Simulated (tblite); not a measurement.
Run report: CH10BN3Si2, geometry relaxation

The run: geometry relaxation of CH10BN3Si2. Method and program: GFN2-xTB geometry optimisation, gas phase (tblite 0.8.0).

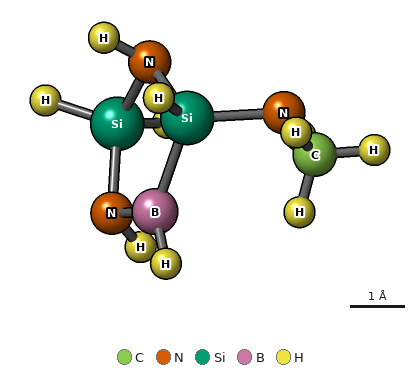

The structure as given in the input (ball-and-stick view, seen at a tilt).

Input file:
```
{"job": {"xc": "GFN2-xTB", "basis": "xTB", "kind": "relax"}, "charge": 0, "multiplicity": 1}
C      2.734500     0.224800    -0.074500
N      1.497200     0.983800     0.183600
Si     0.228400    -0.135000     0.794500
B     -0.440800    -1.238800    -0.632600
N     -1.887100    -1.013200    -1.011400
Si    -2.417400     0.436500    -0.090500
N     -1.236000     0.805200     1.219100
H      3.515600     0.929200    -0.434400
H      2.563400    -0.550700    -0.852900
H      3.096600    -0.249200     0.862900
H      1.163100     1.377900    -0.714100
H      0.688200    -0.921800     1.941600
H      0.218600    -2.064300    -1.145700
H     -1.880300    -0.739100    -2.029600
H     -2.488200     1.600600    -0.993400
H     -3.745000     0.197000     0.502800
H     -1.618000     0.369300     2.094600
```

The first line tells a small driver script what to run in tblite; the rest is the geometry in Å.

Hardware: 1 CPU thread, shared host.

Launched with:
```bash
OMP_NUM_THREADS=1 python <driver script> task.json out
```

Output:
```
step      E/eV     max force
  0    -564.36962    3.401
  1    -564.71793    2.513
  2    -565.06472    1.906
  3    -565.24912    1.202
  4    -565.43679    1.916
  5    -565.51772    0.861
  6    -565.61536    0.901
  7    -565.67224    0.594
  8    -565.71840    0.691
  9    -565.76065    0.673
 10    -565.79241    0.508
 11    -565.81783    0.408
 12    -565.83427    0.338
 13    -565.85181    0.340
 14    -565.86328    0.334
 15    -565.87505    0.265
 16    -565.88544    0.259
 17    -565.89689    0.333
 18    -565.90631    0.268
 19    -565.91475    0.257
 20    -565.92387    0.277
 21    -565.93321    0.279
 22    -565.94210    0.301
 23    -565.95066    0.221
 24    -565.95506    0.607
 25    -565.96178    0.247
 26    -565.96698    0.164
 27    -565.97520    0.240
 28    -565.97920    0.198
 29    -565.98555    0.143
 30    -565.98870    0.154
 31    -565.99068    0.164
 32    -565.99362    0.200
 33    -565.99757    0.269
 34    -566.00299    0.214
 35    -566.00448    0.176
 36    -566.00655    0.151
 37    -566.00914    0.169
 38    -566.01347    0.216
 39    -566.01819    0.213
 40    -566.02200    0.160
 41    -566.02448    0.126
 42    -566.02631    0.111
 43    -566.02812    0.110
 44    -566.02993    0.133
 45    -566.03144    0.110
 46    -566.03276    0.084
 47    -566.03422    0.118
 48    -566.03594    0.137
 49    -566.03806    0.151
 50    -566.04038    0.153
 51    -566.04230    0.118
 52    -566.04395    0.100
 53    -566.04601    0.102
 54    -566.04790    0.092
 55    -566.04952    0.096
 56    -566.05087    0.100
 57    -566.05237    0.125
 58    -566.05411    0.110
 59    -566.05600    0.130
 60    -566.05741    0.112
 61    -566.05888    0.097
 62    -566.06036    0.105
 63    -566.06157    0.091
 64    -566.06245    0.074
 65    -566.06327    0.082
 66    -566.06409    0.072
 67    -566.06495    0.068
 68    -566.06563    0.067
 69    -566.06623    0.074
 70    -566.06690    0.072
 71    -566.06775    0.100
 72    -566.06840    0.082
 73    -566.06884    0.045
 74    -566.06921    0.064
 75    -566.06974    0.098
 76    -566.07052    0.098
 77    -566.07175    0.071
 78    -566.07231    0.051
 79    -566.07278    0.043
 80    -566.07320    0.047
 81    -566.07363    0.046
 82    -566.07395    0.033
 83    -566.07416    0.032
 84    -566.07434    0.041
 85    -566.07452    0.038
 86    -566.07473    0.039
 87    -566.07494    0.037
 88    -566.07514    0.058
 89    -566.07536    0.063
 90    -566.07561    0.045
 91    -566.07584    0.039
 92    -566.07601    0.029
 93    -566.07616    0.040
 94    -566.07634    0.044
 95    -566.07657    0.051
 96    -566.07683    0.054
 97    -566.07706    0.040
 98    -566.07723    0.029
 99    -566.07737    0.033
100    -566.07752    0.049
101    -566.07766    0.047
102    -566.07779    0.029
103    -566.07792    0.024
104    -566.07807    0.032
105    -566.07826    0.049
106    -566.07845    0.045
107    -566.07858    0.023
108    -566.07866    0.020
109    -566.07874    0.032
110    -566.07884    0.044
111    -566.07898    0.047
112    -566.07913    0.044
113    -566.07926    0.026
114    -566.07936    0.023
115    -566.07946    0.028
116    -566.07959    0.038
117    -566.07978    0.048
118    -566.08001    0.046
119    -566.08024    0.040
120    -566.08044    0.033
121    -566.08060    0.043
122    -566.08074    0.031
123    -566.08086    0.029
124    -566.08096    0.020
125    -566.08103    0.025
126    -566.08109    0.022
127    -566.08117    0.021
128    -566.08125    0.026
129    -566.08134    0.026
130    -566.08139    0.018
131    -566.08143    0.016
132    -566.08145    0.014
133    -566.08149    0.020
134    -566.08153    0.020
135    -566.08156    0.013
136    -566.08159    0.013
137    -566.08161    0.011
138    -566.08163    0.016
139    -566.08166    0.013
140    -566.08167    0.014
141    -566.08168    0.012
142    -566.08170    0.008
143    -566.08171    0.006
144    -566.08172    0.008
145    -566.08172    0.008
146    -566.08173    0.005
147    -566.08174    0.005
148    -566.08174    0.008
149    -566.08175    0.009
150    -566.08176    0.009
151    -566.08178    0.011
152    -566.08179    0.009
153    -566.08180    0.007
154    -566.08180    0.007
155    -566.08181    0.007
156    -566.08182    0.009
157    -566.08183    0.009
158    -566.08184    0.009
159    -566.08185    0.010
160    -566.08186    0.009
161    -566.08187    0.010
162    -566.08189    0.012
163    -566.08190    0.013
164    -566.08191    0.014
165    -566.08192    0.014
166    -566.08193    0.011
167    -566.08194    0.008
168    -566.08195    0.007
169    -566.08196    0.008
170    -566.08197    0.010
171    -566.08198    0.008
172    -566.08199    0.006
173    -566.08199    0.006
174    -566.08200    0.008
175    -566.08201    0.008
176    -566.08201    0.005
177    -566.08202    0.004
178    -566.08202    0.003
179    -566.08202    0.003
```

Trajectory as extended XYZ (Å, eV, eV/Å), 6 of the 12 frames kept, from step=0 to step=179:
```
17
Properties=species:S:1:pos:R:3:forces:R:3 step=0 energy=-564.36962
C     2.7345    0.2248   -0.0745    0.0670   0.4200  -0.1760
N     1.4972    0.9838    0.1836   -0.4970  -1.0760  -0.1740
Si    0.2284   -0.1350    0.7945    0.1300   0.7470   0.0770
B    -0.4408   -1.2388   -0.6326   -1.5710  -0.7090  -0.5900
N    -1.8871   -1.0132   -1.0114    2.5820   2.1400  -0.5660
Si   -2.4174    0.4365   -0.0905   -0.1400   0.3280   0.6770
N    -1.2360    0.8052    1.2191   -1.0480  -1.7520  -0.1310
H     3.5156    0.9292   -0.4344   -0.3980  -0.4330   0.1990
H     2.5634   -0.5507   -0.8529    0.3510   0.2720   0.4940
H     3.0966   -0.2492    0.8629   -0.3980   0.3300  -0.6860
H     1.1631    1.3779   -0.7141    0.4090  -0.0430   0.7460
H     0.6882   -0.9218    1.9416    0.2410   0.2870   0.3800
H     0.2186   -2.0643   -1.1457   -0.2840   0.0180  -0.5300
H    -1.8803   -0.7391   -2.0296   -0.4810  -1.2370   1.3020
H    -2.4882    1.6006   -0.9934    0.1710  -0.1420   0.1120
H    -3.7450    0.1970    0.5028    0.2890  -0.1380  -0.1070
H    -1.6180    0.3693    2.0946    0.5790   0.9890  -1.0280
17
Properties=species:S:1:pos:R:3:forces:R:3 step=32 energy=-565.99362
C     2.7819    0.2715   -0.0521   -0.0810   0.0480   0.0280
N     1.4660    0.7563    0.3169   -0.0160  -0.0600  -0.0180
Si    0.2401   -0.4058    0.7898    0.0490   0.0360  -0.0150
B    -0.5051   -1.3589   -0.7496    0.0230  -0.0320   0.0280
N    -1.7246   -0.7870   -1.0897   -0.0220  -0.0520  -0.0290
Si   -2.4297    0.4623   -0.0817   -0.0410   0.0590  -0.0440
N    -1.2401    0.4938    1.1418    0.0370  -0.0680  -0.1840
H     3.4266    1.1168   -0.3026    0.0190  -0.0840   0.0630
H     2.7720   -0.4238   -0.9058   -0.0190   0.1030   0.0960
H     3.1995   -0.2572    0.8065   -0.0270   0.0480  -0.0940
H     1.1383    1.4473   -0.3482    0.0500  -0.0420   0.0570
H     0.7002   -0.8840    2.1053    0.0290  -0.0140  -0.0030
H    -0.0434   -2.1875   -1.4420    0.0180  -0.0700  -0.0500
H    -2.2318   -1.0839   -1.9101   -0.0280   0.0160   0.0460
H    -2.4962    1.6950   -0.8730   -0.0370   0.0760  -0.0700
H    -3.7663    0.0123    0.3139    0.0290  -0.0120   0.1070
H    -1.2946    1.1449    1.9005    0.0180   0.0470   0.0830
17
Properties=species:S:1:pos:R:3:forces:R:3 step=65 energy=-566.06327
C     2.8993    0.3272    0.0487   -0.0310   0.0130   0.0120
N     1.5551    0.7518    0.3572   -0.0230   0.0330   0.0010
Si    0.2607   -0.3861    0.6106    0.0000  -0.0060  -0.0530
B    -0.6033   -1.4026   -0.8306   -0.0230  -0.0050  -0.0050
N    -1.8798   -0.8955   -1.0579   -0.0080   0.0090   0.0040
Si   -2.4925    0.4472   -0.1068    0.0050   0.0110   0.0190
N    -1.1443    0.6358    0.9216    0.0070  -0.0060  -0.0280
H     3.5891    1.1678    0.1444    0.0000  -0.0110   0.0110
H     2.9973   -0.0869   -0.9626    0.0230  -0.0090   0.0100
H     3.1923   -0.4418    0.7609   -0.0420  -0.0160  -0.0170
H     1.3056    1.5791   -0.1670    0.0110  -0.0080  -0.0190
H     0.6249   -1.0050    1.9016    0.0320  -0.0190   0.0730
H    -0.2248   -2.3135   -1.4745   -0.0010   0.0230  -0.0230
H    -2.4839   -1.2825   -1.7685    0.0280   0.0120   0.0440
H    -2.7357    1.5727   -1.0216    0.0060   0.0020   0.0030
H    -3.7204    0.0471    0.5881    0.0180  -0.0380  -0.0090
H    -1.1467    1.2973    1.6764    0.0010   0.0160  -0.0240
17
Properties=species:S:1:pos:R:3:forces:R:3 step=113 energy=-566.07926
C     2.9388    0.2996    0.1257   -0.0060  -0.0060   0.0080
N     1.5859    0.7681    0.2846   -0.0080   0.0090  -0.0020
Si    0.2626   -0.3322    0.5278   -0.0040  -0.0020   0.0180
B    -0.6216   -1.3684   -0.8847   -0.0010   0.0150  -0.0040
N    -1.9229   -0.9042   -1.0459   -0.0190  -0.0040  -0.0160
Si   -2.5443    0.4028   -0.0559   -0.0040   0.0040   0.0210
N    -1.1107    0.7403    0.8031   -0.0050  -0.0210  -0.0140
H     3.6446    1.0822    0.4151    0.0040  -0.0130  -0.0150
H     3.1675   -0.0121   -0.9007    0.0130  -0.0050   0.0080
H     3.0828   -0.5576    0.7785    0.0070   0.0020   0.0110
H     1.4055    1.5671   -0.3066   -0.0080   0.0120   0.0090
H     0.5971   -0.9413    1.8397    0.0170   0.0070  -0.0140
H    -0.2418   -2.2505   -1.5658    0.0060   0.0000  -0.0070
H    -2.5446   -1.3059   -1.7311    0.0000  -0.0110   0.0030
H    -2.9762    1.4970   -0.9338   -0.0040  -0.0010  -0.0070
H    -3.6480   -0.1222    0.7573    0.0030   0.0050  -0.0020
H    -1.0818    1.4494    1.5126    0.0100   0.0090   0.0030
17
Properties=species:S:1:pos:R:3:forces:R:3 step=146 energy=-566.08173
C     2.9462    0.2853    0.1595   -0.0020   0.0010   0.0000
N     1.5992    0.7833    0.2787   -0.0020   0.0010  -0.0020
Si    0.2644   -0.3095    0.4938    0.0000  -0.0010  -0.0050
B    -0.6230   -1.3355   -0.9247    0.0010  -0.0010   0.0000
N    -1.9393   -0.9030   -1.0494    0.0020   0.0010  -0.0020
Si   -2.5620    0.3852   -0.0348    0.0020  -0.0030   0.0040
N    -1.1088    0.7600    0.7755   -0.0010  -0.0030  -0.0040
H     3.6637    1.0782    0.3804    0.0000   0.0020   0.0030
H     3.1713   -0.1168   -0.8358    0.0040  -0.0020  -0.0010
H     3.0787   -0.5153    0.8832    0.0000   0.0010   0.0020
H     1.4452    1.5700   -0.3363   -0.0030   0.0000  -0.0010
H     0.6026   -0.9385    1.7950    0.0000  -0.0010   0.0020
H    -0.2340   -2.1944   -1.6305   -0.0030  -0.0010   0.0000
H    -2.5667   -1.3124   -1.7248    0.0010   0.0000   0.0020
H    -3.0517    1.4667   -0.8978    0.0010   0.0010   0.0030
H    -3.6230   -0.1710    0.8134    0.0000   0.0050  -0.0010
H    -1.0698    1.4796    1.4743    0.0000   0.0000   0.0010
17
Properties=species:S:1:pos:R:3:forces:R:3 step=179 energy=-566.08202
C     2.9522    0.2949    0.1746    0.0000   0.0000  -0.0010
N     1.5976    0.7789    0.2579   -0.0010  -0.0010   0.0010
Si    0.2667   -0.3174    0.4778   -0.0010   0.0010   0.0020
B    -0.6343   -1.3391   -0.9353    0.0000   0.0000   0.0010
N    -1.9500   -0.9020   -1.0499   -0.0010   0.0010   0.0010
Si   -2.5624    0.3863   -0.0292   -0.0010   0.0020  -0.0010
N    -1.1038    0.7516    0.7750    0.0020   0.0000   0.0000
H     3.6555    1.1004    0.3960    0.0010   0.0000  -0.0010
H     3.2027   -0.1221   -0.8085    0.0010   0.0000   0.0000
H     3.0796   -0.4910    0.9153   -0.0010   0.0010   0.0000
H     1.4465    1.5524   -0.3744   -0.0010  -0.0010   0.0010
H     0.6139   -0.9496    1.7752    0.0010   0.0010  -0.0020
H    -0.2554   -2.1999   -1.6439    0.0020  -0.0010  -0.0010
H    -2.5838   -1.3098   -1.7201    0.0000   0.0000  -0.0010
H    -3.0515    1.4722   -0.8872    0.0020   0.0010   0.0010
H    -3.6231   -0.1645    0.8224   -0.0020  -0.0010   0.0020
H    -1.0573    1.4704    1.4743   -0.0010  -0.0010  -0.0020
```

Summary:

```json
{"quantity": "outcome", "value": "converged"}
{"quantity": "total energy", "value": "−566.0820 eV"}
{"quantity": "wall time", "value": "1.2 s"}
{"quantity": "peak memory", "value": "0.19 GiB"}
```

Hardware: one thread of Intel Xeon 6975P-C. The machine was shared with other jobs.
